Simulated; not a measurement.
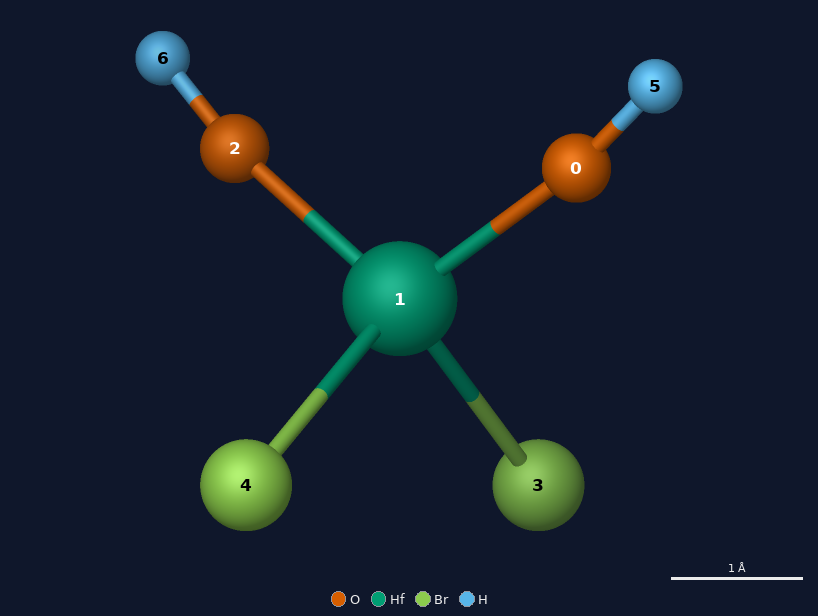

The picture shows the input geometry. Atoms are numbered from 0, in the order of the input.

Input:

```yaml
crystal:
  periodic: [false, false, false]
  atoms:
    - {symbol: O, position_ang: [-1.258666, 1.080796, 0.370568]}
    - {symbol: Hf, position_ang: [-0.029543, -0.159749, -0.359771]}
    - {symbol: O, position_ang: [1.360217, -0.529224, 0.871111]}
    - {symbol: Br, position_ang: [-1.245001, -2.298195, -0.878936]}
    - {symbol: Br, position_ang: [0.972476, 0.821496, -2.446141]}
    - {symbol: H, position_ang: [-1.786802, 1.702278, 0.861398]}
    - {symbol: H, position_ang: [1.987328, -0.617392, 1.581770]}
basis:
  gaussian: {orbitals: def2-SVP}
hamiltonian: {xc: {name: PBE}, dispersion: d3bjatm}
md: {timestep: 0.5 fs, n_steps: 30, ensemble: nve, temperature: 300, initial_velocities: maxwell_boltzmann, seed: 109}
```

Command:

```sh
dft run in.yaml --threads 4 --pin off --events-out ev --progress --plain --max-ram 11315MiB
```

Output (its end):

```
mean field -145489.03250162 eV, -5346.6233284263 hartree, gradient 8.9e-6 eV, S^2 0.000000; 1 other end points of the search recorded, 0 dependent functions left out
the calculation of the forces begins
reference -145489.03257431 eV, -5346.6233310976 hartree; 50, 50 occupied and 84, 84 virtual orbitals, 1406 factors
md step    30: t =    15.00 fs  T =   172.2 K  F+E_penalty+E_count = -145489.20069886 eV  E_kin = 0.111280 eV  conserved = -145489.08941888 eV  (52 SCF iters)
Total energy: -145489.20077155 eV, -5346.6295122322 hartree
Atom 0 at    -1.329278     1.095386     0.369317 Å, force    -0.006931     0.458033     0.443103 eV/Å
Atom 1 at    -0.025823    -0.161999    -0.340348 Å, force    -1.525851     0.986326    -1.011876 eV/Å
Atom 2 at     1.363092    -0.524847     0.848450 Å, force    -0.355018     0.128238    -0.453224 eV/Å
Atom 3 at    -1.241303    -2.290208    -0.894000 Å, force    -0.031002    -0.142742     0.003160 eV/Å
Atom 4 at     0.973632     0.814696    -2.469173 Å, force    -0.066272    -0.092242     0.217739 eV/Å
Atom 5 at    -1.763871     1.811483     0.901494 Å, force     0.550677    -0.916224    -0.646571 eV/Å
Atom 6 at     1.996096    -0.723405     1.501842 Å, force     1.434397    -0.421388     1.447670 eV/Å
Dipole moment:     0.151625     0.283979     0.824159 e Å
```

Self-consistency was reached.

A run of the calculation behind this (7 atoms in its input) took 60 s of wall time on 4 threads of Arm Neoverse V2. The host was shared, and the program was a development build.
